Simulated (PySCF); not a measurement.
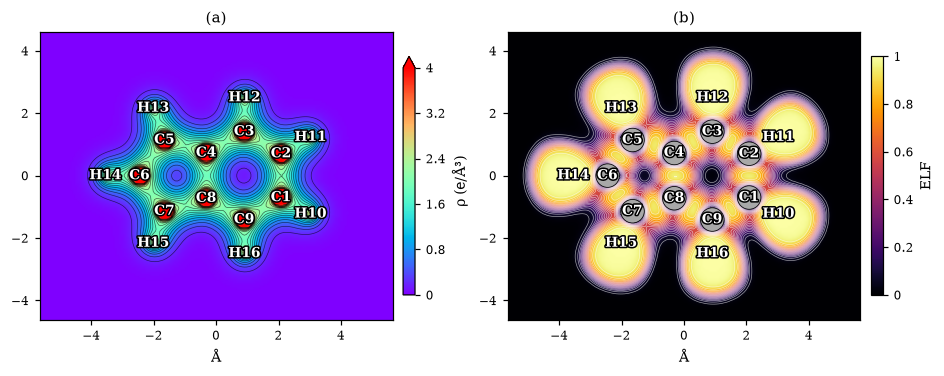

The picture shows: C9H7 (SMILES c1ccc2[cH-]ccc2c1) (charge −1). (a) total electron density; (b) electron localisation function on the molecular plane. Grey discs cover the atomic cores in the ELF map.

Geometry: GFN2-xTB.

The calculation used PBE0/pcSseg-1, SCF density, gas phase, non-relativistic (PySCF).

```xyz
16

C    -2.1344   -0.5404   -0.0244
C    -2.0250    0.8387    0.2137
C    -0.7936    1.4485    0.2813
C     0.3672    0.6904    0.1096
C     1.7321    1.0032    0.1198
C     2.4390   -0.1739   -0.1132
C     1.5541   -1.2375   -0.2722
C     0.2542   -0.7336   -0.1384
C    -1.0130   -1.3182   -0.1985
H    -3.1238   -0.9900   -0.0702
H    -2.9326    1.4242    0.3453
H    -0.7256    2.5191    0.4673
H     2.1636    1.9823    0.2791
H     3.5205   -0.2503   -0.1631
H     1.8238   -2.2676   -0.4652
H    -1.1142   -2.3861   -0.3822
```

Q: Interpret the plot.

A: The section cuts through C and H sites.
C–C (1.38 Å): the density is about 2.1 e/Å³ at the midpoint; the ELF peaks at about 0.95 between the atoms: a covalent bond.
C–H (1.08 Å): ρ at the midpoint is about 1.9 e/Å³; the ELF climbs to about 1 towards the hydrogen, as it does in any bond to H (an ordinary covalent bond to hydrogen).
C–C (1.45 Å): ρ is about 1.9 e/Å³ halfway; the ELF peaks at about 0.95 between the atoms (localised, covalent bonding).

The PBE0/pcSseg-1 NMR shielding run behind this (16 atoms in its input) took 48 s of wall time on one thread of Arm Neoverse V1, with a peak memory of 0.82 GiB. The host was shared with other jobs.
